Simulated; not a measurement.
## Electronic structure of H6O2Si2 (SMILES O[SiH](O)[SiH3]) in real space

```xyz
10

O     0.3439    1.2060   -2.9774
O    -0.3859    1.1861   -0.2898
Si    0.6167    0.5518   -1.4659
Si    0.3256   -1.7581   -1.7593
H     0.5264    2.1535   -3.0686
H     1.9691    0.9083   -0.9600
H    -1.3298    0.9949   -0.3889
H    -1.0793   -2.0717   -2.1494
H     1.2380   -2.2926   -2.8075
H     0.6103   -2.4732   -0.4831
```

Geometry: B3LYP/6-31G*.

Computed with isolated molecule in a Gaussian basis; Kohn-Sham density functional theory, functional PBE0.

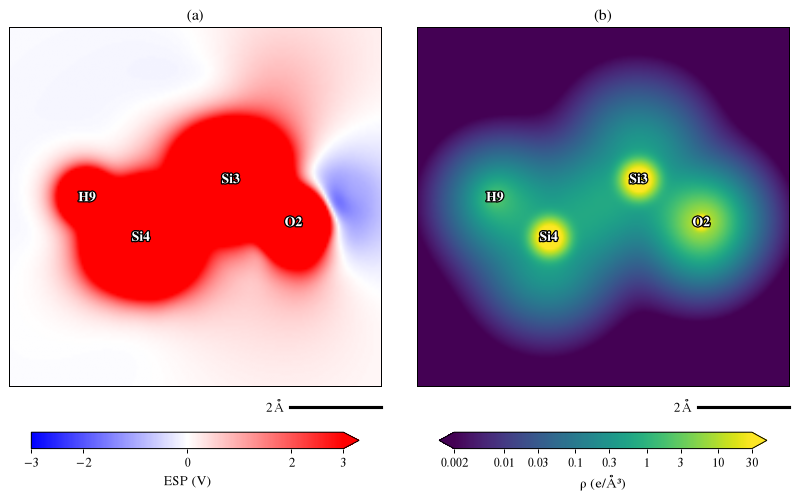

Figure 1. (a) molecular electrostatic potential; (b) total electron density on the plane of atoms Si3, Si4 and H9.

Question: Read the bonding off the picture.

Answer:
- The plane passes through O, Si and H nuclei.
- Si–O (1.67 Å): ρ at the midpoint is about 1.1 e/Å³.
- Si–Si (2.35 Å): ρ at the midpoint is about 0.66 e/Å³.
- Si–H (1.49 Å): the density is about 0.79 e/Å³ at the midpoint.
- In this plane, outside the dense part of the molecule, the potential is most negative (−1.6 V) near O2.

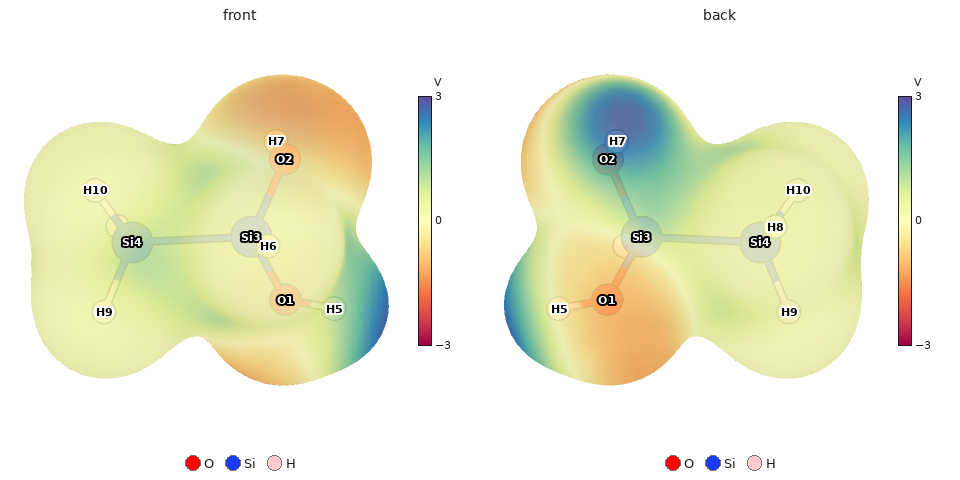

Figure 2. The electrostatic potential painted on the density surface at 0.002 e/bohr³, seen from the front and from behind; red is negative and blue positive.

Question: Which sites attract a positive test charge, and which a negative one?

Answer: A positive charge is drawn to the negative regions and a negative charge to the positive ones. The most negative region (about −1.3 V) lies over O2, the most positive (about +2.7 V) over H5 and H7. O2 is a likely acceptor of a hydrogen bond.

Question: What dipole moment does the calculation give?

Answer: Its dipole moment is 0.94 D.

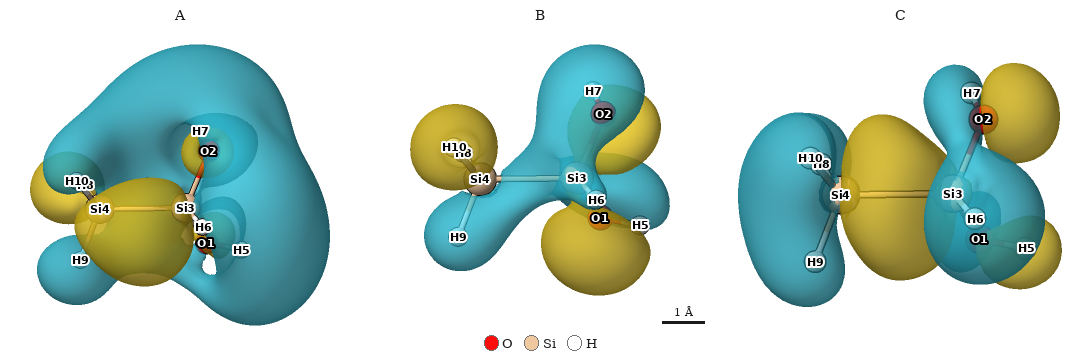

Figure 3. Three frontier orbitals at ±0.04 Å⁻³ᐟ² (yellow and cyan are the two phases), in no order.

Question: Which picture is the HOMO−1, the HOMO and the LUMO?

Answer: B is the HOMO−1 (−9.33 eV). It lies mainly on O1 (about 45 %) and O2 (about 30 %); largely a combination of lone pairs on O1 and O2. C is the HOMO (−8.03 eV). It lies mainly on Si4 (about 30 %), Si3 (about 30 %), O2 (about 15 %) and H6 (about 10 %). A is the LUMO (−0.51 eV). Its weight (Hirshfeld) is mainly on Si3 (about 30 %), Si4 (about 20 %), H7 (about 15 %), H5 (about 15 %) and O2 (about 5 %).

Question: What is the HOMO–LUMO gap?

Answer: 7.52 eV between the orbital energies.

The run behind this (10 atoms in its input) needed 11 s of wall time on one thread of Arm Neoverse V2. Launch command: `dft run input.yaml --threads 1 --pin off --max-ram 2610MiB --events-out events.jsonl --progress --plain --runs-dir runs`. The host was shared, and the program was a development build.
